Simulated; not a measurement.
LaPb3: single-point calculation

LaPb3 (4 atoms in the cell), computed with DFT, PBE, plane waves, PAW, spin-orbit coupling, Ueff = 6 eV on La f.

The structure was built on a prototype by a generator; it need not be a known phase. Figures and captions count atoms from 1; the log counts them from 0 in places.

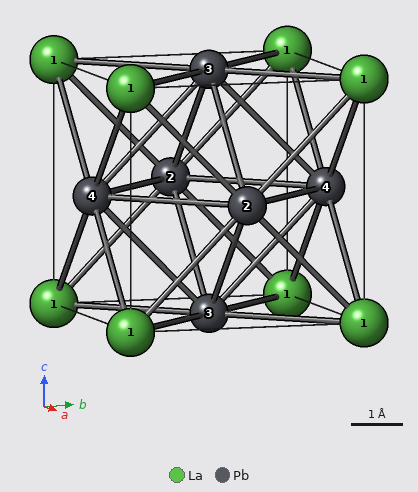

**Figure 1.** The structure as given in the input (ball-and-stick view of the cell of the calculation, seen slightly off an axis; atoms are numbered from 1 in the order of the input). Near neighbours in the crystal (not all of them lie inside the picture): La has 12 Pb at 3.47 Å; Pb has 4 La at 3.47 Å and 8 Pb at 3.47 Å.

### Input file
```yaml
crystal:
  lattice:
    - [4.9059984847, 0.0, 0.0]
    - [0.0, 4.9059984847, 0.0]
    - [0.0, 0.0, 4.9059984847]
  atoms:
    - { symbol: La, position: [0.0, 0.0, 0.0] }
    - { symbol: Pb, position: [0.0, 0.5, 0.5] }
    - { symbol: Pb, position: [0.5, 0.5, 0.0] }
    - { symbol: Pb, position: [0.5, 0.0, 0.5] }
basis:
  ecutwfc: 420
  ecutrho_ratio: 9
kpoints:
  mp_grid: { grid: [9, 9, 9] }
hamiltonian:
  xc: pbe
  hubbard: { sites: [{ species: La, l: f, u_eff: 6.0 }], double_counting: amf }
scf:
  occupations: { method: gaussian, width: 0.05 }
output:
  forces: true
  stress: true
magnetization:
  noncollinear: true
  spin_orbit: true
```

Machine: 8 threads of Arm Neoverse V1, 112 GiB of memory available, shared host.

Command:
```bash
dft run input.yaml --threads 8 --pin off --max-ram 15360MiB --backend cpu --events-out ev --progress --plain --runs-dir out
```

### What the program printed
```
La: projections on atomic orbitals take those of the free atom [Kr 4d10] 4f0 5s2 5p6 5d1 6s2, of charge +0.00 (hamiltonian.pseudopotentials.projection_atoms); the dataset's partial waves leave at most 8.5e-6 of an orbital's norm unspanned inside its sphere
Pb: projections on atomic orbitals take those of the free atom [Xe 4f14] 5d10 6s2 6p2, of charge +0.00 (hamiltonian.pseudopotentials.projection_atoms); the dataset's partial waves leave at most 4.5e-6 of an orbital's norm unspanned inside its sphere
Engine: dft, aarch64-unknown-linux-gnu
Pseudopotentials: kind: paw_fr
Pseudopotential: La, paw_fr, valence charge 11, recommended cutoff 420 eV (normal), La.paw#standard-fr
Pseudopotential: Pb, paw_fr, valence charge 14, recommended cutoff 420 eV (normal), Pb.paw#standard-fr
Functional definition: PBE
  parameter kappa = 0.804
  parameter beta = 0.06672455060314922
  exchange = pbe_x(kappa = kappa, mu = beta*pi^2/3)
  correlation = pbe_c(beta = beta)
non-collinear run that drives no moment, with spin-orbit: no starting moment large enough to seed its density (crystal.atoms[].spin), no starting occupations that ask for one, no magnetisation constraint and no magnetic field, so the semilocal B_xc is pinned to zero
Crystal: 4 atoms, lattice volume = 118.082 Å³
Basis set: ecut = 420 eV, 2325 PW (Γ), exchange–correlation on 100×100×100 points (8 copies of the dense FFT grid, shifted against one another)
Bands: 64, of which v1, the nominal top of the filled ones, is band 53 counted from 1 (52 counted from 0)
Symmetry: 48 space group operations + 48 with time reversal
Magnetic group: BNS 221.93 (UNI 1595), of the structure as read, at distance tolerance 4.9e-5 Å
k-points: 35 of 729
Projection manifold: j_resolved (fully-relativistic pseudo-atomic orbitals)
Non-local potential: La, projectors of the file, l = 0: 3, l = 1: 4, l = 2: 4, l = 3: 6
Non-local potential: Pb, projectors of the file, l = 0: 2, l = 1: 4, l = 2: 4, l = 3: 4
PAW form: soft (Blöchl's): semilocal exchange-correlation on the pseudo side does not see the compensation charge
PAW one-centre angular grid: La, 590 points (default); XC on 64 Gauss nodes
PAW one-centre angular grid: Pb, 590 points (default); XC on 96 Gauss nodes
Initial density: superposition of atomic densities (chi_scale 0.1, normalization cell, long waves kept (reshape's long-wave potential 0.00 eV rms))
Initial wavefunctions: pseudopotential atomic-orbital guess
Functional: x = pbe(κ = 0.804, μ = 0.2195149727645171), c = pbe(β = 0.06672455060314922)
SCF iter   1: F=—  HF=-42097.014537 eV  |F-HF|=—  |Δ(HF+E_count)|=         —  Δρ=1.52e-1  dr2=6.00e1  dr2_m=0.00e0 (ungated)  ethr=3.10e-3  |M|=0.00e0 ∫|m|=0.00e0 μB  |m|>n=0.0e0 m-floor=0.0e0 τ_xc=0.0e0  β_m=0.30  ⟨swp⟩=5.8  Hψ=11765  notcnv=0
preconditioner: auto → Kerker (q_TF=auto, 2.387 Å⁻¹)  [metal: Δε(μ)=0.005 eV  Ē_g=11.252 eV  σ=0.050 eV  W_gap=0.05  n_scr=26 (ndim 8)  ℏωp=24.4 eV  f_vac=0.000  D(μ)=25.42/eV (n_scr^D=460)]
spin=Noncollinear: Kerker preconditioning applied to the charge; magnetization (m_x, m_y, m_z) channels mix plain (no charge-response kernel on spin).
SCF iter   2: F=—  HF=-42093.722943 eV  |F-HF|=—  |Δ(HF+E_count)|=    3.29e0  Δρ=4.39e-2  dr2=2.84e0  dr2_m=0.00e0 (ungated)  ethr=3.10e-3  |M|=0.00e0 ∫|m|=0.00e0 μB  |m|>n=0.0e0 m-floor=0.0e0 τ_xc=0.0e0  β_m=0.28  ⟨swp⟩=9.9  Hψ=6783  notcnv=0  defer=122
SCF iter   3: F=—  HF=-42093.321354 eV  |F-HF|=—  |Δ(HF+E_count)|=   4.02e-1  Δρ=3.37e-2  dr2=1.83e0  dr2_m=0.00e0 (ungated)  ethr=3.10e-3  |M|=0.00e0 ∫|m|=0.00e0 μB  |m|>n=0.0e0 m-floor=0.0e0 τ_xc=0.0e0  β_m=0.51  ⟨swp⟩=3.6  Hψ=3001  notcnv=0  defer=170
SCF iter   4: F=—  HF=-42092.679522 eV  |F-HF|=—  |Δ(HF+E_count)|=   6.42e-1  Δρ=7.72e-3  dr2=3.30e-1  dr2_m=0.00e0 (ungated)  ethr=3.10e-3  |M|=0.00e0 ∫|m|=0.00e0 μB  |m|>n=0.0e0 m-floor=0.0e0 τ_xc=0.0e0  β_m=0.73  ⟨swp⟩=6.4  Hψ=6508  notcnv=0  defer=218
SCF iter   5: F=—  HF=-42092.641845 eV  |F-HF|=—  |Δ(HF+E_count)|=   3.77e-2  Δρ=1.02e-2  dr2=1.64e-1  dr2_m=0.00e0 (ungated)  ethr=6.22e-4  |M|=0.00e0 ∫|m|=0.00e0 μB  |m|>n=0.0e0 m-floor=0.0e0 τ_xc=0.0e0  β_m=0.86  ⟨swp⟩=5.3  Hψ=4795  notcnv=0  defer=218
SCF iter   6: F=—  HF=-42092.608240 eV  |F-HF|=—  |Δ(HF+E_count)|=   3.36e-2  Δρ=3.48e-3  dr2=1.99e-2  dr2_m=0.00e0 (ungated)  ethr=3.09e-4  |M|=0.00e0 ∫|m|=0.00e0 μB  |m|>n=0.0e0 m-floor=0.0e0 τ_xc=0.0e0  β_m=0.93  ⟨swp⟩=6.3  Hψ=3359  notcnv=0  defer=212
SCF iter   7: F=—  HF=-42092.604282 eV  |F-HF|=—  |Δ(HF+E_count)|=   3.96e-3  Δρ=9.40e-4  dr2=1.58e-3  dr2_m=0.00e0 (ungated)  ethr=3.76e-5  |M|=0.00e0 ∫|m|=0.00e0 μB  |m|>n=0.0e0 m-floor=0.0e0 τ_xc=0.0e0  β_m=0.93  ⟨swp⟩=4.7  Hψ=4640  notcnv=0  defer=212
SCF iter   8: F=—  HF=-42092.603877 eV  |F-HF|=—  |Δ(HF+E_count)|=   4.06e-4  Δρ=2.48e-4  dr2=1.14e-4  dr2_m=0.00e0 (ungated)  ethr=2.99e-6  |M|=0.00e0 ∫|m|=0.00e0 μB  |m|>n=0.0e0 m-floor=0.0e0 τ_xc=0.0e0  β_m=0.96  ⟨swp⟩=3.1  Hψ=4284  notcnv=0  defer=210
SCF iter   9: F=—  HF=-42092.603847 eV  |F-HF|=—  |Δ(HF+E_count)|=   2.98e-5  Δρ=1.09e-5  dr2=1.21e-7  dr2_m=0.00e0 (ungated)  ethr=2.15e-7  |M|=0.00e0 ∫|m|=0.00e0 μB  |m|>n=0.0e0 m-floor=0.0e0 τ_xc=0.0e0  β_m=0.98  ⟨swp⟩=2.5  Hψ=4104  notcnv=0  defer=210
SCF iter  10: F=—  HF=-42092.603892 eV  |F-HF|=—  |Δ(HF+E_count)|=   4.50e-5  Δρ=3.47e-6  dr2=3.42e-8  dr2_m=0.00e0 (ungated)  ethr=1.89e-10  |M|=0.00e0 ∫|m|=0.00e0 μB  |m|>n=0.0e0 m-floor=0.0e0 τ_xc=0.0e0  β_m=0.99  ⟨swp⟩=21.9  Hψ=15500  notcnv=0
SCF iter  11: F=-42092.603892 eV  HF=-42092.603892 eV  |F-HF|=1.30e-9  |Δ(HF+E_count)|=   1.75e-9  Δρ=1.24e-6  dr2=2.74e-9  dr2_m=0.00e0 (ungated)  ethr=6.45e-11  |M|=0.00e0 ∫|m|=0.00e0 μB  |m|>n=0.0e0 m-floor=0.0e0 τ_xc=0.0e0  ⟨swp⟩=3.0  Hψ=7026  notcnv=0
SCF 1 converged in 11 iterations: F = -42092.603892 eV  dr2 = 2.74e-9
  greatest PAW one-centre occupation: 0.976 electrons in one spin orbital (limit 2), on the Pb atom at site 2 (counted from 0), in its partial waves of l = 2
```

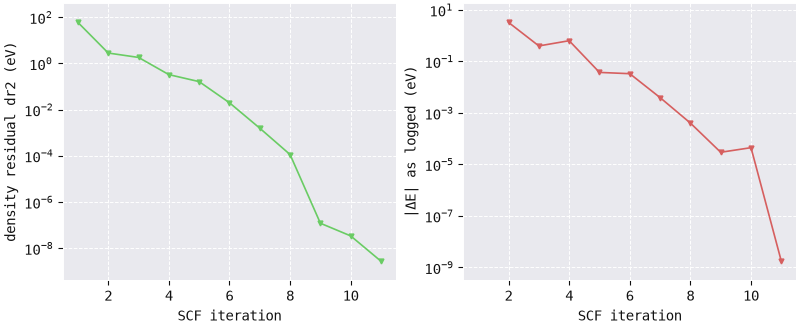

**Figure 2.** Convergence of the self-consistent field: density residual dr2 and size of the energy change against the SCF iteration. The residual falls at every step.

```
SCF converged after 11 iterations
Magnetization: |M| = 0.0000 μB,  M = (+0.0000, +0.0000, +0.0000) μB
Absolute magnetization: 0.0000 μB (∫|m|)
  site 0: m = (+0.0000, +0.0000, +0.0000) μB, |m| = 0.0000 μB  (R = 1.43 Å)
  site 1: m = (+0.0000, +0.0000, +0.0000) μB, |m| = 0.0000 μB  (R = 1.43 Å)
  site 2: m = (+0.0000, +0.0000, +0.0000) μB, |m| = 0.0000 μB  (R = 1.43 Å)
  site 3: m = (+0.0000, +0.0000, +0.0000) μB, |m| = 0.0000 μB  (R = 1.43 Å)
Free energy (F): -42092.603892 eV
Harris-Foulkes:  -42092.603892 eV  (|F-HF|=1.30e-9)
Internal energy: -42092.599564 eV  (E = F + TS)
E sigma→0 (E₀):  -42092.601728 eV
Entropy (-TS):   -0.004328 eV (-1.082 meV/atom)
Fermi energy:    11.952372 eV
--- Per-component energies (eV) ---
  E_band       = -91.924455
  E_kinetic    = 1067.375353
  E_local      = -3309.360442  (includes V_loc(G=0)·N_el)
  E_nonlocal   = 1147.671948
  E_hartree    = 1315.240187
  E_xc         = -801.988808
  E_vxc        = -546.345171  (∫ρ·V_xc dr)
  E_hubbard    = -0.001650  (on-site DFT+U / exact-exchange correction)
  E_vhub       = -0.003300  (the Hubbard potential's part of the band-sum identity)
  E_paw        = -36764.084966  (= ΣΔE_a)
  E_vpaw       = -1081.743116  (= ΣTr[D̂ρ^β])
  E_aug_tail   = -0.000004  (compensation charges beyond the density's cutoff)
  E_ewald      = -4747.451181
  E_smearing   = -0.004328  (= −TS)
  E_closure    = -0.000000  (closes the sum)
  Σ components = -42092.603892   (vs F -42092.603892, Δ=0.00e0)
DFT+U double counting: amf (around mean field; hamiltonian.hubbard.double_counting)
--- Hubbard shell moments (per corrected site; Tr N, ν in electrons; μ in μ_B) ---
  shell 0: Tr N=0.2079  μ_S=(+0.0000, -0.0000, +0.0000)  μ_L=(+0.0000, +0.0000, +0.0000)  μ=(+0.0000, +0.0000, +0.0000)  ν=0.0060 (axis n/a)
--- Forces (eV/Å), atoms counted from 1 ---
  atom   1  La     0.00000000    -0.00000000     0.00000000
  atom   2  Pb     0.00000000     0.00000000     0.00000000
  atom   3  Pb     0.00000000     0.00000000    -0.00000000
  atom   4  Pb     0.00000000     0.00000000     0.00000000
  max |Σ_I F_I| component: 7.16e-25 eV/Å
--- Stress (GPa, compression-positive) ---
        2.164719      -0.000000       0.000000
        0.000000       2.164719       0.000000
        0.000000      -0.000000       2.164719
  P = ⅓ Tr σ = 2.1647 GPa (21.647 kbar)
Occupation matrices written to [file]
```

### Key numbers

| quantity | value |
| --- | --- |
| outcome | converged |
| space group (tolerance 0.01 Å) | Pm-3m (221) |
| electrons treated | 53 |
| free energy | −42092.6039 eV |
| Fermi energy | 11.952 eV |
| net moment of the cell | 0.00 μB |
| integrated absolute moment | 0.00 μB |
| pressure | 2.16 GPa |
| largest force (length of the vector) | under 0.001 eV/Å |
| wall time | 24 s (CPU time 3.1 min) |
| peak memory | 2.3 GiB |

### Notes

Settings chosen away from the usual ones: basis.ecutrho_ratio = 9, kpoints.mp_grid.grid = [9, 9, 9], hamiltonian.hubbard = {"sites": [{"species": "La", "l": "f", "u_eff": 6.0}], "double_counting": "amf"}.
